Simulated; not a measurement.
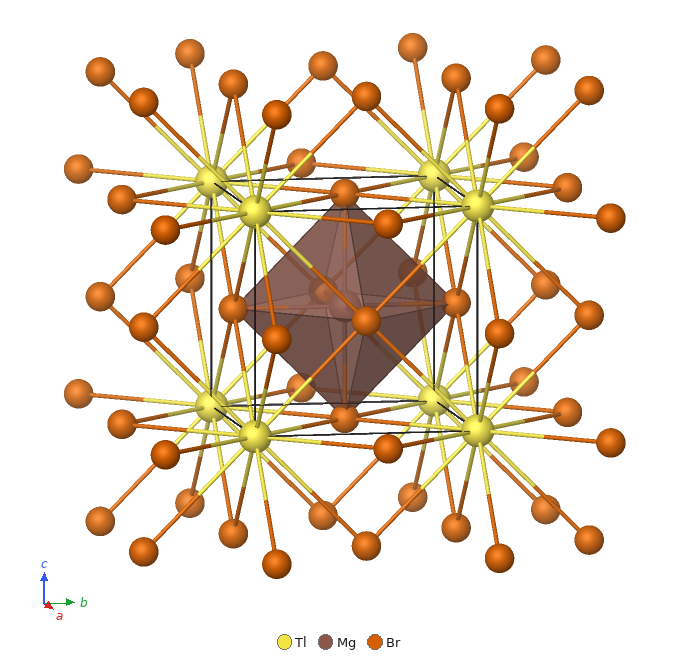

The figure gives a polyhedral picture of the atoms, viewed slightly off an axis. The conventional unit cell is drawn as a box. Some neighbours outside the box are added.

MgTlBr3, cubic perovskite, space group Pm-3m (No. 221), a = 5.287 Å, b = 5.287 Å, c = 5.287 Å, α = 90.00°, β = 90.00°, γ = 90.00°. Origin of the cell: a structure type filled with these elements by a generator (whether the compound takes this form wasn't checked). Earlier steps of the study may have refined or changed the cell and positions. It was run through an electronic-structure code as a DFT input.

This one geometry was computed with an electronic-structure code (DFT, plane waves, PAW) at three levels of theory: PBE, HSE06 and r2SCAN. It was relaxed beforehand with r2SCAN.

How does the band gap change with the level of theory?

PBE: a gap of 2.83 eV, indirect; r2SCAN: a gap of 3.65 eV, indirect; HSE06: a gap of 4.01 eV, indirect.

Collect the results in a table.

| level | cutoff (eV) | k-mesh of the run's cell | gap (eV) | pressure (GPa) |
| --- | --- | --- | --- | --- |
| PBE | 420 | 6×6×6 | 2.83 | 1.0 |
| HSE06 | 420 | 4×4×4 | 4.01 | 0.4 |
| r2SCAN | 500 | 6×6×6 | 3.65 | 0.0 |

Gaps are taken on the k-mesh, the band path or extra points of each run.

Wall times with 5 atoms in the input: PBE single point, 15 s; r2SCAN single point, 28 s; HSE06 single point, 7.3 min. They ran on 2 threads (processor not recorded). The times give a sense of scale, and aren't a controlled comparison. The program was a development build.
